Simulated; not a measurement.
**Tc of NiPtW in the AlB2 type from its phonons**

What Tc do the phonons of NiPtW in the AlB2 type give, and how does it depend on μ*? The cell shown first is a relaxed one, from steps not shown here.

Main program and level: unnamed code; DFT LDA, scalar-relativistic, plane waves, PAW; PAW set soft_1.

The structure was built from a prototype and need not be the compound's stable phase.

## Step 1: The cell after earlier relaxation steps

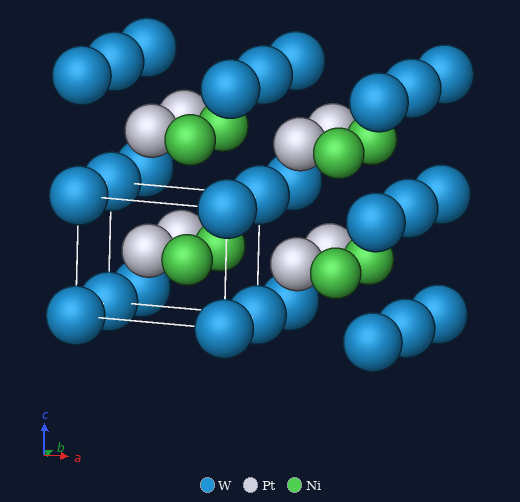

The cell as given, slightly off an axis (tungsten blue, platinum light grey, nickel green). 2×2×2 cells are drawn. Some periodic images of atoms are drawn too.

Structure file:

```cif
data_structure
_symmetry_space_group_name_H-M 'P 1'
_symmetry_Int_Tables_number 1
_cell_length_a 4.2015
_cell_length_b 4.2015
_cell_length_c 2.6166
_cell_angle_alpha 90.000
_cell_angle_beta 90.000
_cell_angle_gamma 120.000
_cell_volume 40.00
loop_
_atom_site_label
_atom_site_type_symbol
_atom_site_fract_x
_atom_site_fract_y
_atom_site_fract_z
_atom_site_occupancy
W1 W 0.00000 0.00000 0.00000 1
Pt2 Pt 0.33333 0.66667 0.50000 1
Ni3 Ni 0.66667 0.33333 0.50000 1
```

## Step 2: Resistivity: q 3×3×3, k 6×6×9, scattering 12×12×12

The run that gives the couplings also evaluates McMillan's and Allen and Dynes's formulas and, where asked, the Eliashberg equations, over a range of μ*.

Input file input.yaml:

```yaml
crystal:
  lattice:
    - [4.2014956907, 0.0, 0.0]
    - [-2.1007478454, 3.638602002, 0.0]
    - [0.0, 0.0, 2.6165954085]
  atoms:
    - { symbol: W, position: [0.0, 0.0, 0.0] }
    - { symbol: Pt, position: [0.3333333333, 0.6666666667, 0.5] }
    - { symbol: Ni, position: [0.6666666667, 0.3333333333, 0.5] }
kpoints:
  mp_grid: { grid: [6, 6, 9] }
hamiltonian:
  xc: lda
  pseudopotentials: { kind: paw, paw: { folder: soft_1 }, xc_functional: pbe }
scf:
  occupations: { method: methfessel_paxton, width: 0.2 }
output:
  eigenvalues: true
phonons:
  method: dfpt
  qmesh: [3, 3, 3]
  temperatures: { t_max: 1000, t_step: 50 }
  qpath:
    path:
      - [[0.0, 0.0, 0.0], [0.5, 0.0, 0.0], [0.33333333, 0.33333333, 0.0], [0.0, 0.0, 0.0], [0.0, 0.0, 0.5], [0.5, 0.0, 0.5], [0.33333333, 0.33333333, 0.5], [0.0, 0.0, 0.5]]
      - [[0.5, 0.0, 0.5], [0.5, 0.0, 0.0]]
      - [[0.33333333, 0.33333333, 0.5], [0.33333333, 0.33333333, 0.0]]
    npoints: 10
  electrical_resistivity:
    mesh: [12, 12, 12]
    temperatures: [20.0, 50.0, 77.0, 100.0, 150.0, 200.0, 300.0, 400.0, 600.0, 800.0]
  superconductivity: { mesh: [12, 12, 12] }
```

Launch:

```console
$ dft run input.yaml --threads 4 --pin off --max-ram 12288MiB --backend cpu --events-out ev --progress --plain --runs-dir out
```

Numbers of over 12 decimals in the logs are rounded to 6 here.

Output:

```text
Warning: phonons: the dynamical matrix that this run interpolates holds no multipole term above the dipole-dipole one, and a site of this crystal is no centre of inversion, so its interpolated transverse optical and acoustic branches and sound speeds can stay off near Gamma, and the density of states and the thermodynamics with them. What a run solves at a wave vector of phonons.qpoints, Gamma apart, where the deck admits one, is free of this, and under fd what a larger phonons.supercell samples
Engine: dft, aarch64-unknown-linux-gnu
Pseudopotentials: kind: paw
Pseudopotential: W, paw, valence charge 14, recommended cutoff 420 eV (normal), soft_1/W.paw
Pseudopotential: Pt, paw, valence charge 18, recommended cutoff 420 eV (normal), soft_1/Pt.paw
Pseudopotential: Ni, paw, valence charge 18, recommended cutoff 420 eV (normal), soft_1/Ni.paw
Functional definition: SPW92
  exchange = slater_x
  correlation = pw_c
Crystal: 3 atoms, lattice volume = 40.001 Å³
Basis set: ecut = 420 eV, 771 PW (Γ), exchange–correlation on 60×60×36 points (8 copies of the dense FFT grid, shifted against one another)
Bands: 30, of which v1, the nominal top of the filled ones, is band 25 counted from 1 (24 counted from 0)
Symmetry: 12 space group operations
k-points: 35 of 324 (time reversal used)
Non-local potential: W, projectors of the file, l = 0: 3, l = 1: 2, l = 2: 2, l = 3: 1
Non-local potential: Pt, projectors of the file, l = 0: 3, l = 1: 2, l = 2: 2, l = 3: 1
Non-local potential: Ni, projectors of the file, l = 0: 3, l = 1: 2, l = 2: 3, l = 3: 1
PAW form: soft (Blöchl's): semilocal exchange-correlation on the pseudo side does not see the compensation charge
PAW frozen core: W, regenerated for the run's functional, and the local potential with it (the file was generated under x = pbe(κ = 0.804, μ = 0.219515), c = pbe(β = 0.066725))
PAW frozen core: Pt, regenerated for the run's functional, and the local potential with it (the file was generated under x = pbe(κ = 0.804, μ = 0.219515), c = pbe(β = 0.066725))
PAW frozen core: Ni, regenerated for the run's functional, and the local potential with it (the file was generated under x = pbe(κ = 0.804, μ = 0.219515), c = pbe(β = 0.066725))
PAW one-centre angular grid: W, 590 points (default); XC on 64 Gauss nodes
PAW one-centre angular grid: Pt, 590 points (default); XC on 64 Gauss nodes
PAW one-centre angular grid: Ni, 590 points (default); XC on 64 Gauss nodes
Initial density: superposition of atomic densities (chi_scale 0.1, normalization cell, long waves kept (reshape's long-wave potential 0.00 eV rms))
Initial wavefunctions: pseudopotential atomic-orbital guess
Functional: x = slater, c = lda
SCF iter   1: F=—  HF=-28159.336392 eV  |F-HF|=—  |Δ(HF+E_count)|=         —  Δρ=3.37e-1  dr2=5.26e1  ethr=3.10e-3  ⟨swp⟩=4.2  Hψ=3457  notcnv=0
preconditioner: auto → none  [metal: Δε(μ)=0.012 eV  Ē_g=7.839 eV  σ=0.200 eV  W_gap=0.05  n_scr=8 (ndim 8)  ℏωp=29.9 eV  f_vac=0.000  D(μ)=2.15/eV (n_scr^D=26)  sad-step TF]
SCF iter   2: F=—  HF=-28153.473512 eV  |F-HF|=—  |Δ(HF+E_count)|=    5.86e0  S|Δr|=    0.00e0  Δρ=1.25e-1  dr2=1.25e1  ethr=3.10e-3  ⟨swp⟩=3.1  Hψ=2494  notcnv=0  defer=9
SCF iter   3: F=—  HF=-28150.972694 eV  |F-HF|=—  |Δ(HF+E_count)|=    2.50e0  S|Δr|=    0.00e0  Δρ=3.43e-2  dr2=9.55e-1  ethr=3.10e-3  ⟨swp⟩=3.1  Hψ=2498  notcnv=0  defer=12
SCF iter   4: F=—  HF=-28150.879545 eV  |F-HF|=—  |Δ(HF+E_count)|=   9.31e-2  S|Δr|=    0.00e0  Δρ=3.01e-2  dr2=3.24e-1  ethr=1.91e-3  ⟨swp⟩=2.0  Hψ=1477  notcnv=0  defer=13
SCF iter   5: F=—  HF=-28150.923481 eV  |F-HF|=—  |Δ(HF+E_count)|=   4.39e-2  S|Δr|=    0.00e0  Δρ=3.47e-2  dr2=4.38e-1  ethr=6.49e-4  ⟨swp⟩=2.1  Hψ=1423  notcnv=0  defer=14
SCF iter   6: F=—  HF=-28150.901072 eV  |F-HF|=—  |Δ(HF+E_count)|=   2.24e-2  S|Δr|=    0.00e0  Δρ=2.38e-2  dr2=2.00e-1  ethr=6.49e-4  ⟨swp⟩=1.0  Hψ=1212  notcnv=0  defer=14
SCF iter   7: F=—  HF=-28150.886431 eV  |F-HF|=—  |Δ(HF+E_count)|=   1.46e-2  S|Δr|=    0.00e0  Δρ=3.30e-3  dr2=4.16e-3  ethr=4.00e-4  ⟨swp⟩=1.0  Hψ=1061  notcnv=0  defer=14
SCF iter   8: F=—  HF=-28150.886257 eV  |F-HF|=—  |Δ(HF+E_count)|=   1.74e-4  S|Δr|=    0.00e0  Δρ=2.79e-3  dr2=2.77e-3  ethr=8.32e-6  ⟨swp⟩=1.2  Hψ=1053  notcnv=0  defer=14
SCF iter   9: F=—  HF=-28150.886099 eV  |F-HF|=—  |Δ(HF+E_count)|=   1.58e-4  S|Δr|=    0.00e0  Δρ=3.26e-4  dr2=3.84e-5  ethr=5.54e-6  ⟨swp⟩=1.0  Hψ=1036  notcnv=0  defer=14
SCF iter  10: F=—  HF=-28150.886110 eV  |F-HF|=—  |Δ(HF+E_count)|=   1.12e-5  S|Δr|=    0.00e0  Δρ=1.26e-5  dr2=4.84e-8  ethr=7.69e-8  ⟨swp⟩=2.0  Hψ=1156  notcnv=0  defer=14
[...]
SCF 1 converged in 13 iterations: F = -28150.886104 eV  dr2 = 1.59e-12
  greatest PAW one-centre occupation: 1.001 electrons in one spin orbital (limit 2), on the Ni atom at site 2 (counted from 0), in its partial waves of l = 1
Initial density: read from a saved state, or passed on in memory by an earlier SCF of this step, an earlier step, the calling program or the single point that the run made first
[...]
eigensolver tolerance schedule: the retry pair's looser diagonalisation over-reported the residual by 38242.51 of it (diagonalisation noise at 3.91 of the residual, at the tolerance the schedule requests for it); recorded, not acted on — ethr = c·dr2/N_el stays at c = 1.0e-1
preconditioner: auto → none  [metal: Δε(μ)=0.048 eV  Ē_g=6.415 eV  σ=0.200 eV  W_gap=0.20  n_scr=8 (ndim 8)  ℏωp=29.9 eV  f_vac=0.000  D(μ)=2.44/eV (n_scr^D=26)]
[...]
SCF 2 converged in 7 iterations: F = -28150.886104 eV  dr2 = 6.60e-13
phonons: the bands overlap, so this run is a metal and interpolates without the dipole-dipole term. If the crystal is really an insulator or semiconductor, its LO-TO splitting is missing
NSCF: frozen V_eff on 35 k-points
NSCF: frozen V_eff on 65 k-points
DFPT response loops at q = (0, 0, 0) (fractional): preconditioner auto → Kerker (q_TF=auto, 2.832 Å⁻¹) (partly filled bands, converged f_vac=0.000); β = 1.00, the filter's whole step (`scf.mixing.beta` (0.50) is not read by the response loops under this deck's `scf.mixing.preconditioner`; to damp them name `kerker` or `kerker_dos`, under which they read `scf.mixing.beta`, and type it under 1.00, their step now; both keys bind the ground state too); Broyden in place of MSR1
NSCF: frozen V_eff on 234 k-points
DFPT response loops at q = (0, 0, 0.333333) (fractional): mixed as the last ones told, above
NSCF: frozen V_eff on 210 k-points
DFPT response loops at q = (0, 0.333333, 0) (fractional): mixed as the last ones told, above
NSCF: frozen V_eff on 378 k-points
[...]
200.00      9.4523e0              no      1.2210e1      1.2210e1      3.9379e0        1.0122e1          9.5003e0
    300.00      1.4800e1              no      1.9084e1      1.9084e1      6.2305e0        1.5886e1          1.4878e1
    400.00      2.0089e1              no      2.5880e1      2.5880e1      8.5057e0        2.1735e1          2.0196e1
    600.00      3.0620e1              no      3.9378e1      3.9378e1      1.3103e1        3.3874e1          3.0769e1
    800.00      4.1088e1              no      5.2730e1      5.2730e1      1.7804e1        4.6553e1          4.1242e1
  mean free path at 20 K (of a tensor a third of its trace): 3453 nm by what each carries, 2585 by the Fermi surface alone
  Hall coefficient in a weak field at 20 K (a third of the trace): 2.253e-10 m³/C (how far it moves between the two finest meshes is not known); by each state's relaxation time: 2.193e-10 m³/C; by a constant relaxation time: 1.855e-10 m³/C
  mean free path at 50 K (of a tensor a third of its trace): 125 nm by what each carries, 99.5 by the Fermi surface alone
  Hall coefficient in a weak field at 50 K (a third of the trace): 2.031e-10 m³/C (how far it moves between the two finest meshes is not known); by each state's relaxation time: 1.839e-10 m³/C; by a constant relaxation time: 1.862e-10 m³/C
  mean free path at 77 K (of a tensor a third of its trace): 45.6 nm by what each carries, 38.3 by the Fermi surface alone
  Hall coefficient in a weak field at 77 K (a third of the trace): 1.980e-10 m³/C (how far it moves between the two finest meshes is not known); by each state's relaxation time: 1.790e-10 m³/C; by a constant relaxation time: 1.871e-10 m³/C
  mean free path at 100 K (of a tensor a third of its trace): 28.4 nm by what each carries, 24.5 by the Fermi surface alone
  Hall coefficient in a weak field at 100 K (a third of the trace): 1.961e-10 m³/C (how far it moves between the two finest meshes is not known); by each state's relaxation time: 1.778e-10 m³/C; by a constant relaxation time: 1.880e-10 m³/C
  mean free path at 150 K (of a tensor a third of its trace): 15.8 nm by what each carries, 13.9 by the Fermi surface alone
  Hall coefficient in a weak field at 150 K (a third of the trace): 1.965e-10 m³/C (how far it moves between the two finest meshes is not known); by each state's relaxation time: 1.788e-10 m³/C; by a constant relaxation time: 1.899e-10 m³/C
  mean free path at 200 K (of a tensor a third of its trace): 11.1 nm by what each carries, 9.78 by the Fermi surface alone
  Hall coefficient in a weak field at 200 K (a third of the trace): 1.988e-10 m³/C (how far it moves between the two finest meshes is not known); by each state's relaxation time: 1.811e-10 m³/C; by a constant relaxation time: 1.916e-10 m³/C
  mean free path at 300 K (of a tensor a third of its trace): 7.03 nm by what each carries, 6.23 by the Fermi surface alone
  Hall coefficient in a weak field at 300 K (a third of the trace): 2.040e-10 m³/C (how far it moves between the two finest meshes is not known); by each state's relaxation time: 1.860e-10 m³/C; by a constant relaxation time: 1.942e-10 m³/C
  mean free path at 400 K (of a tensor a third of its trace): 5.18 nm by what each carries, 4.58 by the Fermi surface alone
  Hall coefficient in a weak field at 400 K (a third of the trace): 2.091e-10 m³/C (how far it moves between the two finest meshes is not known); by each state's relaxation time: 1.906e-10 m³/C; by a constant relaxation time: 1.957e-10 m³/C
  mean free path at 600 K (of a tensor a third of its trace): 3.44 nm by what each carries, 2.99 by the Fermi surface alone
  Hall coefficient in a weak field at 600 K (a third of the trace): 2.200e-10 m³/C (how far it moves between the two finest meshes is not known); by each state's relaxation time: 2.007e-10 m³/C; by a constant relaxation time: 1.969e-10 m³/C
  mean free path at 800 K (of a tensor a third of its trace): 2.61 nm by what each carries, 2.22 by the Fermi surface alone
  Hall coefficient in a weak field at 800 K (a third of the trace): 2.322e-10 m³/C (how far it moves between the two finest meshes is not known); by each state's relaxation time: 2.119e-10 m³/C; by a constant relaxation time: 1.974e-10 m³/C
  the resistivity times a path that all electrons share, by the Fermi surface of the deck's mesh alone (a third of the trace): 8.625e-16 Ω·m²
  not converged in the mesh (λ; λ_tr; the resistivity at 20 K by 118.13 %; the resistivity at 50 K by 98.93 %; the resistivity at 77 K by 90.05 %; the resistivity at 100 K by 87.46 %; the resistivity at 150 K by 86.18 %; the resistivity at 200 K by 86.11 %; the resistivity at 300 K by 86.21 %; the resistivity at 400 K by 86.31 %; the resistivity at 600 K by 86.50 %; the resistivity at 800 K by 86.31 %): between neigh [...]
  vibrations of 27 cells: unjudged by the run; compare a larger repeat
  the changes of the potential over all sites missed a rigid shift's by 0.00 % (the site terms' by 0.03 %)
  at the force constants' own smearing the fine mesh and the k-points of their solves give squared frequencies that differ by 27.1 % of the larger at the most, at (0.3333, 0.3333, 0.3333)
--- Superconductivity: potentials and phonons of a 3×3×3 supercell ---
           mesh         λ    ħω_log (meV)  μ* declared at (meV)
       12×12×12    0.3835          13.607               16.522
          6×6×6    0.3607          13.059               16.622
          3×3×3    0.3393          13.139               16.497
  λ by the species' shares of the modes' patterns: W 0.1713, Pt 0.1307, Ni 0.0814
  with the Fermi level up to 38.1 meV (the hardest mode) off, states and modes as they are: density of states 0.8761 to 0.9883 /eV of one spin and cell, λ 0.3644 to 0.4116
  transition temperature on the deck's mesh (K), isotropic and anisotropic, restricted to the Fermi surface (FSR) and over the full bandwidth (FBW), and the last with the density of states resolved in a narrower window:
        μ*   McMillan   Allen–Dynes      iso. FSR      iso. FBW    aniso. FSR    aniso. FBW  narrow window
      0.08      0.837         0.850         0.768         0.767         1.195         1.193          1.195
      0.10      0.517         0.524         0.461         0.462         0.824         0.824          0.824
      0.12      0.288         0.292         0.252         0.254         0.545         0.547          0.545
      0.13      0.205         0.208         0.178         0.181         0.436         0.439          0.436
      0.14      0.140         0.142         0.122         0.124         0.345         0.348          0.345
      0.16      0.056         0.057    none_found    none_found         0.208         0.211          0.208
      0.20      0.003         0.003    none_found    none_found    none_found    none_found     none_found
  none_found: no transition down to 0.1 K
  isotope coefficients −∂ln Tc/∂ln M under μ* = 0.13, the force constants as they are, of the isotropic transitions restricted to the Fermi surface and over the full bandwidth: W 0.067 and 0.065, Pt 0.115 and 0.114, Ni 0.011 and 0.011
  gaps at the Fermi level over the full bandwidth under μ* = 0.1, 0.206 K: 0.006 to 0.161 meV
  gaps at the Fermi level over the full bandwidth under μ* = 0.13, 0.110 K: -0.005 to 0.087 meV
  gaps at the Fermi level over the full bandwidth under μ* = 0.16, 0.053 K: -0.007 to 0.043 meV
  not converged in the mesh (λ, the transition temperature): between neighbouring meshes, the two finest first, λ moves by 5.95 % and 5.92 % and the anisotropic transition temperature over the full bandwidth at μ* = 0.13 by 42.46 % and 47.51 %; converged means that the two finest part by at most 2.00 % and 5.00 %
  vibrations of 27 cells: unjudged by the run; compare a larger repeat
  the changes of the potential over all sites missed a rigid shift's by 0.00 % (the site terms' by 0.03 %)
  at the force constants' own smearing the fine mesh and the k-points of their solves give squared frequencies that differ by 27.1 % of the larger at the most, at (0.3333, 0.3333, 0.3333)
[key lines of the parts left out:]
SCF converged after 13 iterations
Free energy (F): -28150.886104 eV
Fermi energy:    22.328873 eV
```

The job ended after 13 min (4 threads of Arm Neoverse V1, shared host; peak memory 5.8 GiB; 52 min of CPU time).

The column dr2 measures how far the density is from self-consistency, as an energy; F and HF (Harris–Foulkes) agree once it is small.

This run has no spin polarisation, although Ni can carry a moment.

Numbers from this step:

```yaml
volume_per_atom: 13.33 Å³/atom
metallic_on_mesh: yes
gap_on_the_k_mesh: 0 eV
zero_point_energy: 0.09310 eV/cell
share_of_imaginary_modes_in_the_plain_interpolation_between_solved_wavevectors: 0
highest_frequency_solved_or_plainly_interpolated: 305 cm⁻¹
debye_temperature_second_moment: 341 K
resistivity_at_300_k: 14.8 μΩ cm, mean of the axes
coupling_constant_lambda: 0.3835
density_of_states_at_the_fermi_level: 0.9289 states/eV a spin and cell
log_mean_phonon_energy_omega_log: 13.61 meV
transport_coupling_constant_lambda_tr: 0.4339, 0.4339, 0.4632 (xx, yy, zz)
drude_plasma_energy: 5.038, 5.038, 8.589 eV (xx, yy, zz)
resistivity_times_mean_free_path: 10.57, 10.57, 4.737 × 10⁻¹⁶ Ω m² (xx, yy, zz)
second_moment_phonon_energy_omega: 16.52 meV
```

An empty cell: under 1 mK by a formula, or no transition down to the floor of the Eliashberg search. Transition temperatures:

```tsv
μ*	McMillan Tc (K)	Allen–Dynes Tc (K)	isotropic Fermi-surface Tc (K)	isotropic full bandwidth Tc (K)	anisotropic Fermi-surface Tc (K)	anisotropic full bandwidth Tc (K)	anisotropic narrow window Tc (K)
0.08	0.837	0.85	0.768	0.767	1.2	1.19	1.19
0.1	0.517	0.524	0.461	0.462	0.824	0.824	0.824
0.12	0.288	0.292	0.252	0.254	0.545	0.547	0.545
0.13	0.205	0.208	0.178	0.181	0.436	0.439	0.436
0.14	0.14	0.142	0.122	0.124	0.345	0.348	0.345
0.16	0.0562	0.0568	-	-	0.208	0.211	0.208
0.2	0.00333	0.00336	-	-	-	-	-
```

(Part 1 of 2 ends here.)

[Logs are printed without paths, hosts, clocks, repeated set-up lines and the standing remarks that a program may print on its own settings, such as how far it seeks lower states.]

[Hosts, paths, dates, database ids (printed as entryN), source tags and the programs' standing remarks are cut or masked in the printed files.]
